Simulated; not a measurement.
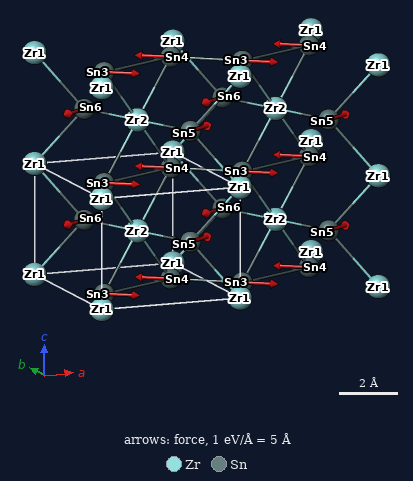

Starting geometry of a crystal of ZrSn2 (built on the marcasite_58 type) (coarse preliminary run) with the computed forces as red arrows. Style: ball-and-stick. Shown: the cell of the calculation, repeated 2 × 1 × 2 with one cell outlined, slightly off an axis.

Case: marcasite type (Pnnm, No. 58).

All numbers below come from DFT PBE, scalar-relativistic, plane waves, PAW.

The input:
```yaml
crystal:
  lattice:
    - [5.2037364491, 0.0, 0.0]
    - [0.0, 6.3511201776, 0.0]
    - [0.0, 0.0, 3.9647961821]
  atoms:
    - { symbol: Zr, position: [0.0, 0.0, 0.0] }
    - { symbol: Zr, position: [0.5, 0.5, 0.5] }
    - { symbol: Sn, position: [0.2004, 0.3787, 0.0] }
    - { symbol: Sn, position: [0.7996, 0.6213, 0.0] }
    - { symbol: Sn, position: [0.7004, 0.1213, 0.5] }
    - { symbol: Sn, position: [0.2996, 0.8787, 0.5] }
basis:
  ecutwfc: 420
kpoints:
  mp_grid: { grid: [4, 4, 4] }
hamiltonian:
  xc: pbe
scf:
  occupations: { method: gaussian, width: 0.1 }
  lower_state_search: "off"
output:
  forces: true
  stress: true
  eigenvalues: true
relax:
  adjacent_minimum: "off"
  f_tol: 0.04
  max_steps: 70
  cell: { stress_tol: 0.4 }
```

Run as
```bash
dft run input.yaml --threads 1 --pin off --max-ram 2560MiB --backend cpu --events-out ev --progress --plain --runs-dir out
```

Is this structure relaxed? If not, where do the atoms go?

It isn't relaxed: the largest force vector, on Sn atoms, is 0.27 eV/Å. The final displacements have little in common with the starting forces (cosine between the two patterns −0.12). Over 18 accepted moves (20 points after the start) the energy falls by 1126 meV per atom. Largest force component: 0.22 eV/Å at the start, 0.0023 eV/Å at the end. The pressure goes from 38.29 to −0.05 GPa. The SCF was repeated twice at an unchanged geometry on a basis and grid sized afresh for the cell, which shifted the energy by 23.2 meV per atom at most. The largest moves relative to the cell, 0.70 Å, are those of Sn3, Sn4, Sn5 and Sn6. Sn4 goes along [−1 −2 0]. Zr stays in place. The drawn cell changes as follows: a 5.204 → 6.327 Å (+21.6 %), b 6.351 → 5.175 Å (−18.5 %), c 3.965 → 5.175 Å (+30.5 %); the volume changes by +29.3 %. Among the contacts that change: Zr1–Sn3 4.081 → 3.033 Å, Sn3–Sn4 2.593 → 3.165 Å, Zr1–Sn3 (another image) 2.622 → 3.033 Å, Zr1–Sn5 2.637 → 3.033 Å. New bonds form: Zr1–Sn3 (4.08 → 3.03 Å), Zr1–Sn4 (4.08 → 3.03 Å), Zr2–Sn5 (4.08 → 3.03 Å), Zr2–Sn6 (4.08 → 3.03 Å). Among the angles between lasting bonds that change: Zr1–Sn3–Sn4 103.0° → 58.6°, Sn5–Zr1–Sn5 97.5° → 117.1°, Zr2–Sn3–Zr2 97.5° → 117.1°. The space group (tolerance 0.01 Å) goes from Pnnm (No. 58) to I4/mmm (No. 139). The run took of the order of 2 core-minutes on a shared host.

Limits of the set-up: the k-point mesh is coarse for a cell with partly filled bands.
